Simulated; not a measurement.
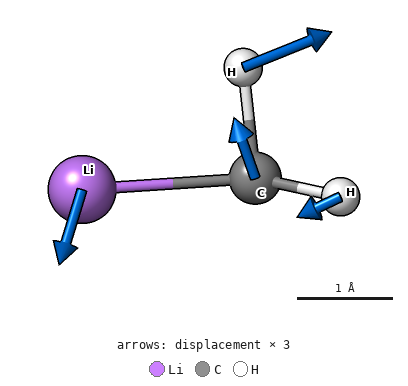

A relaxation of CH₂Li (charge −1). The starting structure is drawn; blue arrows show the displacements, 3 times their true length. The two geometries are superimposed by the best rigid fit.

The picture is a ball-and-stick view, seen at a tilt.

Theory: RKS PBE0-D4/def2-TZVPD.

Input
```yaml
crystal:
  periodic: [false, false, false]
  atoms:
    - {symbol: Li, position_ang: [-1.226320, 0.943000, -0.396070]}
    - {symbol: C, position_ang: [0.154380, -0.255750, -0.278650]}
    - {symbol: H, position_ang: [0.368350, -1.220830, 0.275300]}
    - {symbol: H, position_ang: [0.703580, 0.533570, 0.399420]}
basis:
  gaussian: {orbitals: def2-TZVPD}
total_charge: -1
hamiltonian: {xc: pbe0, dispersion: d4}
relax: {f_tol: 0.005, max_steps: 200}
```

Run as
```bash
dft run in.yaml --threads 2 --pin off --events-out ev --progress --plain --max-ram 4352MiB
```

**What happened in the run?**

The atom that moves furthest after the best rigid fit is H4 (0.35 Å). Largest moves by element: H 0.35 Å, Li 0.28 Å, C 0.24 Å. Among the contacts that change: Li1–C2 1.832 → 1.930 Å, C2–H4 1.177 → 1.107 Å, C2–H3 1.133 → 1.107 Å. Among the angles between lasting bonds that change: Li1–C2–H4 87.1° → 122.1°, Li1–C2–H3 137.0° → 122.1°, H3–C2–H4 101.6° → 105.0°. Over 6 accepted moves (7 points after the start) the energy falls by 0.206 eV. The largest force component goes from 1.4 to 0.0023 eV/Å. The line search rejected the trial step at point 3 of the run, counted from 0.

The PBE0-D4/def2-TZVPD relaxation behind this (4 atoms in its input) took 5 s of wall time on 2 threads of Arm Neoverse V2. The host was shared with other jobs. The program was a development build.
